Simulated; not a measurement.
# Ir2S: one candidate structure, part 2 of 3

Aim: relax Ir2S from this start, tetragonal zirconia type (P4_2/nmc, No. 137), and see where it ends.

DFT PBE, scalar-relativistic, plane waves, PAW. The steps go on from the part before.

### Step 3. A loose first relaxation

The input, input.yaml:

```yaml
crystal:
  lattice:
    - [4.1416198952, 0.0, 0.0]
    - [0.0, 4.1416198952, 0.0]
    - [0.0, 0.0, 5.9623386995]
  atoms:
    - { symbol: Ir, position: [0.0, 0.5, 0.203] }
    - { symbol: Ir, position: [0.0, 0.5, 0.703] }
    - { symbol: Ir, position: [0.5, 0.0, 0.297] }
    - { symbol: Ir, position: [0.5, 0.0, 0.797] }
    - { symbol: S, position: [0.0, 0.0, 0.0] }
    - { symbol: S, position: [0.5, 0.5, 0.5] }
basis:
  ecutwfc: 420
kpoints:
  mp_grid: { grid: [4, 4, 4] }
hamiltonian:
  xc: pbe
scf:
  occupations: { method: gaussian, width: 0.1 }
  lower_state_search: "off"
output:
  forces: true
  stress: true
  eigenvalues: true
relax:
  adjacent_minimum: "off"
  f_tol: 0.04
  max_steps: 70
  cell: { stress_tol: 0.4 }
```

Started as:

```
> dft run input.yaml --threads 1 --pin off --max-ram 2560MiB --backend cpu --events-out ev --progress --plain --runs-dir out
```

What it wrote:

```text
Warning: RAYON_NUM_THREADS=1 ignored (pool sized by the plan → 1); use --threads N
Engine: dft, x86_64-unknown-linux-gnu
Pseudopotentials: kind: paw
Pseudopotential: Ir, paw, valence charge 17, recommended cutoff 420 eV (normal), Ir.paw
Pseudopotential: S, paw, valence charge 6, recommended cutoff 420 eV (normal), S.paw
Functional definition: PBE
  parameter kappa = 0.804
  parameter beta = 0.06672455060314922
  exchange = pbe_x(kappa = kappa, mu = beta*pi^2/3)
  correlation = pbe_c(beta = beta)
Crystal: 6 atoms, lattice volume = 102.272 Å³
Basis set: ecut = 420 eV, 1971 PW (Γ), exchange–correlation on 60×60×80 points (8 copies of the dense FFT grid, shifted against one another)
Bands: 48, of which v1, the nominal top of the filled ones, is band 40 counted from 1 (39 counted from 0)
Symmetry: 16 space group operations
Space group: P42/nmc (ITA 137), of the structure as read, at distance tolerance 4.7e-5 Å
k-points: 18 of 64
Non-local potential: Ir, projectors of the file, l = 0: 3, l = 1: 2, l = 2: 2, l = 3: 1
Non-local potential: S, projectors of the file, l = 0: 2, l = 1: 2, l = 2: 2
PAW form: soft (Blöchl's): semilocal exchange-correlation on the pseudo side does not see the compensation charge
PAW one-centre angular grid: Ir, 590 points (default); XC on 64 Gauss nodes
PAW one-centre angular grid: S, 110 points (default); XC on 64 Gauss nodes
Initial density: superposition of atomic densities (neutral atoms: chi_scale 0, normalization atom), corrected by the library's trained network
Initial wavefunctions: pseudopotential atomic-orbital guess
Functional: x = pbe(κ = 0.804, μ = 0.2195149727645171), c = pbe(β = 0.06672455060314922)
SCF iter   1: F=—  HF=-49541.821184 eV  |F-HF|=—  |Δ(HF+E_count)|=         —  Δρ=6.42e-3  dr2=2.00e-2  ethr=1.77e-3  ⟨swp⟩=5.2  Hψ=3019  notcnv=0
preconditioner: auto → Kerker (q_TF=auto, 2.619 Å⁻¹)  [metal: Δε(μ)=0.066 eV  Ē_g=6.699 eV  σ=0.100 eV  W_gap=0.34  n_scr=36 (ndim 8)  ℏωp=25.4 eV  f_vac=0.005  D(μ)=3.69/eV (n_scr^D=28)]
SCF iter   2: F=—  HF=-49541.822482 eV  |F-HF|=—  |Δ(HF+E_count)|=   1.30e-3  Δρ=3.39e-3  dr2=6.02e-3  ethr=2.49e-5  ⟨swp⟩=2.1  Hψ=1191  notcnv=0
SCF iter   3: F=—  HF=-49541.822978 eV  |F-HF|=—  |Δ(HF+E_count)|=   4.95e-4  Δρ=4.79e-4  dr2=3.33e-4  ethr=7.53e-6  ⟨swp⟩=2.3  Hψ=1244  notcnv=0
SCF iter   4: F=—  HF=-49541.822933 eV  |F-HF|=—  |Δ(HF+E_count)|=   4.48e-5  Δρ=1.48e-4  dr2=3.36e-5  ethr=4.17e-7  ⟨swp⟩=2.4  Hψ=1213  notcnv=0
SCF iter   5: F=—  HF=-49541.823105 eV  |F-HF|=—  |Δ(HF+E_count)|=   1.72e-4  Δρ=5.72e-5  dr2=5.22e-6  ethr=4.21e-8  ⟨swp⟩=2.3  Hψ=1199  notcnv=0
SCF iter   6: F=—  HF=-49541.823106 eV  |F-HF|=—  |Δ(HF+E_count)|=   1.31e-6  Δρ=1.69e-5  dr2=3.95e-7  ethr=6.53e-9  ⟨swp⟩=2.0  Hψ=1151  notcnv=0
SCF iter   7: F=-49541.823106 eV  HF=-49541.823106 eV  |F-HF|=8.69e-9  |Δ(HF+E_count)|=   2.21e-7  Δρ=3.17e-6  dr2=8.29e-9  ethr=1.25e-10  ⟨swp⟩=7.1  Hψ=3187  notcnv=0
SCF 1 converged in 7 iterations: F = -49541.823106 eV  dr2 = 8.29e-9
relax step   1: F+E_penalty+E_count = -49541.82310635 eV  Δ(F+E_penalty+E_count) = +0.000e0 eV  max|allowed force component| = 4.065e-1 eV/Å  Δτ_max = 0.0000 Å  P = -18.111 GPa  Ω = 102.272 Å³  (7 SCF iters, dr2 threshold 1.00e-7 eV, accepted)
Crystal: 6 atoms, lattice volume = 89.132 Å³
Basis set: ecut = 420 eV, 1747 PW (Γ), exchange–correlation on 60×60×80 points (8 copies of the dense FFT grid, shifted against one another)
Initial density: handed on by an earlier stage of this run
Initial wavefunctions: those handed on with the density
iter 1 solved again at ethr=7.97e-5 eV; its pass at ethr=3.10e-3 eV (dr2=6.38e-2 eV) is discarded
SCF iter   1: F=—  HF=-49542.766134 eV  |F-HF|=—  |Δ(HF+E_count)|=         —  Δρ=1.55e-2  dr2=6.44e-2  ethr=7.97e-5  ⟨swp⟩=1.1  Hψ=4322  notcnv=0
preconditioner: auto → Resta (q_TF=auto, 2.680 Å⁻¹)  ε∞=13.2  [insulator: Δε(μ)=0.321 eV  Ē_g=7.806 eV  σ=0.100 eV  W_gap=0.77  n_scr=28 (ndim 8)  ℏωp=27.2 eV  f_vac=0.000  D(μ)=1.36/eV (n_scr^D=6)  ε∞_Penn≈13.2]
SCF iter   2: F=—  HF=-49542.756173 eV  |F-HF|=—  |Δ(HF+E_count)|=   9.96e-3  Δρ=8.24e-3  dr2=1.90e-2  ethr=7.97e-5  ⟨swp⟩=1.0  Hψ=864  notcnv=0
SCF iter   3: F=—  HF=-49542.753490 eV  |F-HF|=—  |Δ(HF+E_count)|=   2.68e-3  Δρ=7.45e-4  dr2=5.55e-4  ethr=2.38e-5  ⟨swp⟩=2.8  Hψ=1616  notcnv=0
SCF iter   4: F=—  HF=-49542.753637 eV  |F-HF|=—  |Δ(HF+E_count)|=   1.47e-4  Δρ=2.03e-4  dr2=5.12e-5  ethr=6.94e-7  ⟨swp⟩=2.0  Hψ=1138  notcnv=0
SCF iter   5: F=—  HF=-49542.753644 eV  |F-HF|=—  |Δ(HF+E_count)|=   7.17e-6  Δρ=7.86e-5  dr2=5.05e-6  ethr=6.41e-8  ⟨swp⟩=2.0  Hψ=1238  notcnv=0
SCF iter   6: F=-49542.753644 eV  HF=-49542.753644 eV  |F-HF|=1.10e-7  |Δ(HF+E_count)|=   8.92e-8  Δρ=1.43e-5  dr2=1.34e-7  ethr=7.50e-10  ⟨swp⟩=6.1  Hψ=3431  notcnv=0
SCF 2 converged in 6 iterations: F = -49542.753644 eV  dr2 = 1.34e-7
relax step   2: F+E_penalty+E_count = -49542.75364394 eV  Δ(F+E_penalty+E_count) = -9.305e-1 eV  max|allowed force component| = 7.322e-1 eV/Å  Δτ_max = 0.0869 Å  P = +3.809 GPa  Ω = 89.132 Å³  energy of the carried Pulay correction = +4.032e-3 eV  (6 SCF iters, dr2 threshold 6.00e-7 eV, accepted)
Crystal: 6 atoms, lattice volume = 89.002 Å³
iter 1 solved again at ethr=4.36e-5 eV; its pass at ethr=3.10e-3 eV (dr2=3.49e-2 eV) is discarded
SCF iter   1: F=—  HF=-49542.889132 eV  |F-HF|=—  |Δ(HF+E_count)|=         —  Δρ=1.15e-2  dr2=3.45e-2  ethr=4.36e-5  ⟨swp⟩=1.5  Hψ=3331  notcnv=0
preconditioner: auto → Resta (q_TF=auto, 2.680 Å⁻¹)  ε∞=13.2  [insulator: Δε(μ)=0.151 eV  Ē_g=7.800 eV  σ=0.100 eV  W_gap=0.70  n_scr=28 (ndim 8)  ℏωp=27.3 eV  f_vac=0.000  D(μ)=0.59/eV (n_scr^D=0)  ε∞_Penn≈13.2]
SCF iter   2: F=—  HF=-49542.882937 eV  |F-HF|=—  |Δ(HF+E_count)|=   6.19e-3  Δρ=5.98e-3  dr2=9.57e-3  ethr=4.32e-5  ⟨swp⟩=1.0  Hψ=864  notcnv=0
SCF iter   3: F=—  HF=-49542.881148 eV  |F-HF|=—  |Δ(HF+E_count)|=   1.79e-3  Δρ=4.44e-4  dr2=8.79e-5  ethr=1.20e-5  ⟨swp⟩=2.6  Hψ=1547  notcnv=0
SCF iter   4: F=—  HF=-49542.881270 eV  |F-HF|=—  |Δ(HF+E_count)|=   1.22e-4  Δρ=6.53e-5  dr2=3.29e-6  ethr=1.10e-7  ⟨swp⟩=2.5  Hψ=1507  notcnv=0
iter 5 did not close the SCF: its close was put off for the readings that it lacked (scf_convergence_deferred on its scf_iter line)
SCF iter   5: F=-49542.881271 eV  HF=-49542.881271 eV  |F-HF|=4.94e-8  |Δ(HF+E_count)|=   3.00e-7  Δρ=2.00e-5  dr2=4.68e-7  ethr=4.12e-9  ⟨swp⟩=2.4  Hψ=1295  notcnv=0
SCF iter   6: F=-49542.881271 eV  HF=-49542.881271 eV  |F-HF|=1.00e-8  |Δ(HF+E_count)|=   1.06e-7  Δρ=5.54e-6  dr2=2.97e-8  ethr=5.86e-10  ⟨swp⟩=2.7  Hψ=2920  notcnv=0
the search or the solves at the SCF's close seem to have found levels that the self-consistency loop had missed (the run counts 1). By its estimate they hold under 1e-12 electrons; where the run keeps them, the occupations were computed again with them
SCF 3 converged in 6 iterations: F = -49542.881271 eV  dr2 = 2.97e-8
relax step   3: F+E_penalty+E_count = -49542.88127091 eV  Δ(F+E_penalty+E_count) = -1.276e-1 eV  max|allowed force component| = 3.466e-1 eV/Å  Δτ_max = 0.0638 Å  P = +2.675 GPa  Ω = 89.002 Å³  energy of the carried Pulay correction = +4.074e-3 eV  (6 SCF iters, dr2 threshold 6.00e-7 eV, accepted)
[... 12 lines left out ...]
relax step   4: F+E_penalty+E_count = -49542.94059018 eV  Δ(F+E_penalty+E_count) = -5.932e-2 eV  max|allowed force component| = 1.007e-2 eV/Å  Δτ_max = 0.1195 Å  P = -0.089 GPa  Ω = 89.575 Å³  energy of the carried Pulay correction = +3.887e-3 eV  (6 SCF iters, dr2 threshold 6.00e-7 eV, accepted)
[... 11 lines left out ...]
relax step   5: F+E_penalty+E_count = -49542.94508470 eV  Δ(F+E_penalty+E_count) = -4.495e-3 eV  max|allowed force component| = 9.578e-4 eV/Å  Δτ_max = 0.0087 Å  P = +0.219 GPa  Ω = 89.450 Å³  energy of the carried Pulay correction = +3.927e-3 eV  (6 SCF iters, dr2 threshold 6.00e-7 eV, accepted)
[... 13 lines left out ...]
relax step   6: F+E_penalty+E_count = -49542.94576689 eV  Δ(F+E_penalty+E_count) = -6.822e-4 eV  max|allowed force component| = 7.806e-4 eV/Å  Δτ_max = 0.0004 Å  P = +0.023 GPa  Ω = 89.523 Å³  energy of the carried Pulay correction = +3.904e-3 eV  (6 SCF iters, dr2 threshold 6.00e-7 eV, accepted)
Basis set: ecut = 420 eV, 1747 PW (Γ), exchange–correlation on 54×54×80 points (8 copies of the dense FFT grid, shifted against one another)
Initial wavefunctions: pseudopotential atomic-orbital guess (no wavefunctions were taken with the density)
iter 1 solved again at ethr=1.49e-7 eV; its pass at ethr=3.10e-3 eV (dr2=1.19e-4 eV) is discarded
SCF iter   1: F=—  HF=-49542.940393 eV  |F-HF|=—  |Δ(HF+E_count)|=         —  Δρ=3.82e-4  dr2=2.02e-5  ethr=1.49e-7  ⟨swp⟩=3.8  Hψ=5370  notcnv=0
preconditioner: auto → Resta (q_TF=auto, 2.678 Å⁻¹)  ε∞=13.4  [insulator: Δε(μ)=0.290 eV  Ē_g=7.733 eV  σ=0.100 eV  W_gap=0.95  n_scr=28 (ndim 8)  ℏωp=27.2 eV  f_vac=0.001  D(μ)=0.20/eV (n_scr^D=0)  ε∞_Penn≈13.4]
SCF iter   2: F=—  HF=-49542.940467 eV  |F-HF|=—  |Δ(HF+E_count)|=   7.39e-5  Δρ=1.99e-4  dr2=5.10e-6  ethr=2.52e-8  ⟨swp⟩=1.8  Hψ=1379  notcnv=0
SCF iter   3: F=—  HF=-49542.940472 eV  |F-HF|=—  |Δ(HF+E_count)|=   4.89e-6  Δρ=8.89e-6  dr2=1.22e-8  ethr=6.37e-9  ⟨swp⟩=2.9  Hψ=1576  notcnv=0
iter 4 did not close the SCF: its close was put off for the readings that it lacked (scf_convergence_deferred on its scf_iter line)
SCF iter   4: F=-49542.940472 eV  HF=-49542.940472 eV  |F-HF|=1.75e-10  |Δ(HF+E_count)|=   1.70e-8  Δρ=1.42e-6  dr2=1.07e-9  ethr=1.53e-11  ⟨swp⟩=2.0  Hψ=1246  notcnv=0
iter 5 did not close the SCF: its close was put off for the readings that it lacked (scf_convergence_deferred on its scf_iter line)
SCF iter   5: F=-49542.940472 eV  HF=-49542.940472 eV  |F-HF|=7.28e-12  |Δ(HF+E_count)|=  1.89e-10  Δρ=1.37e-7  dr2=9.05e-12  ethr=1.33e-12  ⟨swp⟩=2.0  Hψ=1209  notcnv=0
SCF iter   6: F=-49542.940472 eV  HF=-49542.940472 eV  |F-HF|=1.46e-11  |Δ(HF+E_count)|=  2.91e-11  Δρ=3.21e-8  dr2=6.76e-13  ethr=1.00e-12  ⟨swp⟩=2.1  Hψ=2117  notcnv=0
SCF 7 converged in 6 iterations: F = -49542.940472 eV  dr2 = 6.76e-13
relax step   7: F+E_penalty+E_count = -49542.94047215 eV  Δ(F+E_penalty+E_count) = +5.295e-3 eV  max|allowed force component| = 7.828e-4 eV/Å  Δτ_max = 0.0000 Å  P = +0.058 GPa  Ω = 89.523 Å³  stress off target by 1.27e-1 GPa  SCF on the basis re-selected at this cell (its energy is not comparable with the rows above)  (6 SCF iters)
basis re-selected at this cell: Δ(F+E_penalty+E_count) = +5.295e-3 eV, ΔP = +0.034 GPa vs the last step (what re-selecting the basis moved, of the pressure what is left beyond the Pulay correction that the steps carried, after the strain that the cell walked since its last selection, with what the two solves' SCF thresholds leave and, on support functions, any second-order correction that the steps lacked; it is no measure of the basis error at this ecutwfc). The dense FFT grid was sized anew with the basis: this SCF ran on 27×27×40 points, the steps before it on 30×30×40, so part of this shift can come from that change (see relax.cell in the input reference). This SCF's stress stands 1.27e-1 GPa from its target on what of the cell is left free (relax.cell.stress_tol is 4.00e-1 GPa) and its largest allowed force component is 7.83e-4 eV/Å (relax.f_tol is 4.00e-2 eV/Å): within both
SCF converged after 6 iterations
Free energy (F): -49542.940472 eV
Harris-Foulkes:  -49542.940472 eV  (|F-HF|=1.46e-11)
Internal energy: -49542.939453 eV  (E = F + TS)
E sigma→0 (E₀):  -49542.939962 eV
Entropy (-TS):   -0.001020 eV (-0.170 meV/atom)
Fermi energy:    20.168092 eV
--- Per-component energies (eV) ---
  E_band       = -581.345280
  E_kinetic    = 2721.607584
  E_local      = -5892.394113  (includes V_loc(G=0)·N_el)
  E_nonlocal   = 350.583468
  E_hartree    = 2279.294354
  E_xc         = -1267.855364
  E_vxc        = -1378.064842  (∫ρ·V_xc dr)
  E_paw        = -38096.930771  (= ΣΔE_a)
  E_vpaw       = -941.666338  (= ΣTr[D̂ρ^β])
  E_aug_tail   = 0.000269  (compensation charges beyond the density's cutoff)
  E_ewald      = -9637.244880
  E_smearing   = -0.001020  (= −TS)
  E_closure    = 0.000000  (closes the sum)
  Σ components = -49542.940472   (vs F -49542.940472, Δ=0.00e0)
--- Forces (eV/Å), atoms counted from 1 ---
  atom   1  Ir     0.00000000     0.00000000     0.00078280
  atom   2  Ir    -0.00000000    -0.00000000     0.00078280
  atom   3  Ir    -0.00000000    -0.00000000    -0.00078280
  atom   4  Ir     0.00000000     0.00000000    -0.00078280
  atom   5  S      0.00000000     0.00000000     0.00000000
  atom   6  S     -0.00000000    -0.00000000    -0.00000000
  max |Σ_I F_I| component: 1.67e-16 eV/Å
--- Stress (GPa, compression-positive) ---
        0.023428      -0.000000       0.000000
       -0.000000       0.023428      -0.000000
        0.000000      -0.000000       0.126542
  P = ⅓ Tr σ = 0.0578 GPa (0.578 kbar)
--- Band table (eV; the first three rows and the last of 18) ---
  k-point 0: bands = ["-72.4903", "-72.4774", "-72.4629", "-72.4503", "-29.5834", "-29.5694", "-29.5694", "-29.5369", "-29.5369", "-29.5121", "-29.2995", "-29.2995", "-29.2892", "-29.2741", "-29.2741", "-29.2368", "2.9266", "4.0385", "10.1774", "11.4517", "11.4785", "11.4785", "13.2211", "13.2211", "14.0451", "14.0657", "14.5606", "14.8462", "14.9682", "17.2391", "17.2391", "17.4430", "18.5416", "18.5416", "18.9971", "18.9971", "19.0234", "19.4806", "20.3524", "20.9085", "21.0053", "21.0367", "21.7154", "21.7823", "21.7823", "24.0916", "24.2487", "24.2574"]
  k-point 1: bands = ["-72.4884", "-72.4793", "-72.4611", "-72.4522", "-29.5647", "-29.5647", "-29.5417", "-29.5417", "-29.5410", "-29.4724", "-29.3330", "-29.2958", "-29.2958", "-29.2778", "-29.2778", "-29.2777", "3.0852", "3.8717", "10.2730", "11.1496", "11.6982", "11.6982", "12.9317", "12.9317", "14.1504", "14.3561", "14.7149", "15.0855", "15.1557", "17.1050", "17.1050", "18.1315", "18.3931", "18.3931", "18.8641", "19.3897", "19.3897", "19.4279", "19.5806", "20.0495", "20.9270", "21.0177", "21.2543", "21.7755", "21.7755", "22.4429", "24.5864", "24.5864"]
  k-point 2: bands = ["-72.4839", "-72.4839", "-72.4566", "-72.4566", "-29.5541", "-29.5541", "-29.5524", "-29.5524", "-29.4376", "-29.4376", "-29.3756", "-29.3756", "-29.2877", "-29.2877", "-29.2859", "-29.2859", "3.4742", "3.4742", "10.6177", "10.6177", "12.2760", "12.2760", "12.2771", "12.2771", "14.4198", "14.4198", "14.9282", "14.9282", "16.8353", "16.8353", "17.4999", "17.4999", "17.5009", "17.5009", "19.3173", "19.3173", "19.5477", "19.5477", "20.7746", "20.7746", "20.7992", "20.7992", "20.8021", "20.8021", "20.9721", "20.9721", "24.7375", "24.7375"]
  k-point 17: bands = ["-72.4702", "-72.4702", "-72.4702", "-72.4702", "-29.5920", "-29.5920", "-29.5857", "-29.5857", "-29.4055", "-29.4055", "-29.4055", "-29.4055", "-29.2619", "-29.2619", "-29.2596", "-29.2596", "4.0496", "4.0496", "11.4270", "11.4270", "11.4270", "11.4270", "13.0848", "13.0848", "15.3154", "15.3154", "15.3515", "15.3515", "15.3515", "15.3515", "17.1760", "17.1760", "17.1760", "17.1760", "17.8949", "17.8949", "17.8985", "17.8985", "18.6318", "18.6318", "20.7400", "20.7400", "20.7400", "20.7400", "25.4648", "25.4648", "25.5327", "25.5327"]
--- Relaxed structure (6 steps of the walk, 6 accepted, 1 SCFs on fresh bases) ---
  F+E_penalty+E_count = -49542.94047215 eV   max|allowed force component| = 7.828e-4 eV/Å   (the final SCF, on the basis selected at the relaxed cell)
  cell:  # Å, volume = 89.5226 Å³
    - [3.979677082592944, 2.1320711668292965e-33, -3.496600974804275e-33]
    - [2.1320711668292965e-33, 3.9796770825929446, 5.543385033756171e-34]
    - [-4.0515655246235616e-33, 7.98034101374179e-34, 5.652451634028872]
  atoms:
    - { symbol: Ir, position: [-1.9288579053759734e-33, 0.5, 0.24983903723714254] }
    - { symbol: Ir, position: [-3.94297495682652e-34, 0.5, 0.7498390372371425] }
    - { symbol: Ir, position: [0.5, 2.567289732928137e-35, 0.25016096276285743] }
    - { symbol: Ir, position: [0.5, 8.234702916939382e-36, 0.7501609627628575] }
    - { symbol: S, position: [2.459028433502573e-33, -3.5360783113915846e-35, 3.879290914536115e-19] }
    - { symbol: S, position: [0.5, 0.5, 0.49999999999999994] }
```

It took 24 s on 1 thread of AMD EPYC 7B13 (Zen 3), shared host; peak memory 0.45 GiB.

Relaxation path:

```csv
step,E - E(step 1) (eV/cell),largest force component (eV/Å),pressure (GPa),volume (Å³)
1,0.0000,0.4065,-18.11,102.27
2,-0.9305,0.7322,3.81,89.13
3,-1.0582,0.3466,2.68,89.00
4,-1.1175,0.0101,-0.09,89.57
5,-1.1220,0.0010,0.22,89.45
6,-1.1227,0.0008,0.02,89.52
7,-1.1174,0.0008,0.06,89.52
```

Step 1 is the start. Step 7 repeats the geometry before it on a plane-wave basis chosen anew for that cell, so its energy need not be comparable with the rows above.

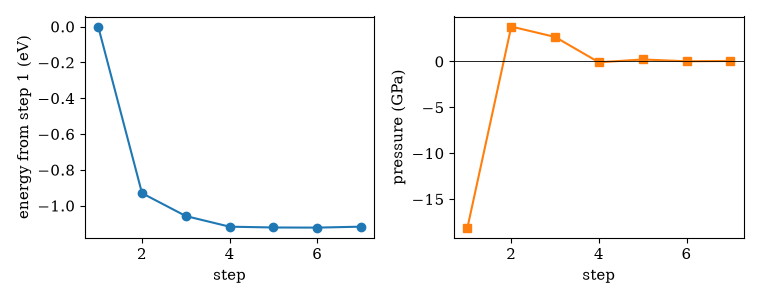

Energy and pressure along the relaxation.

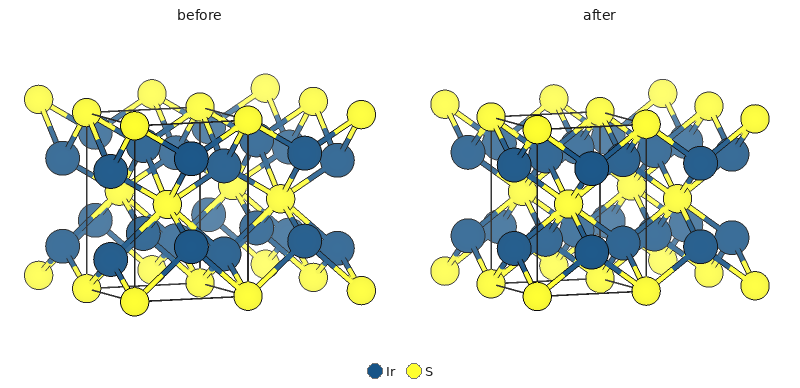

Before and after, at one scale.

|  | before | after | change |
| --- | --- | --- | --- |
| a (Å) | 4.142 | 3.980 | -3.9 % |
| b (Å) | 4.142 | 3.980 | -3.9 % |
| c (Å) | 5.962 | 5.652 | -5.2 % |
| volume (Å³/atom) | 17.05 | 14.92 | -12.5 % |
| shortest distance (Å) | 2.399 | 2.440 | +1.7 % |
| space group (0.01 Å) | P4_2/nmc | I4/mmm | changed |

Forces and stress were held to the start's 16 operations: a distortion of lower symmetry was not tested.

[end of part 2 of 3]
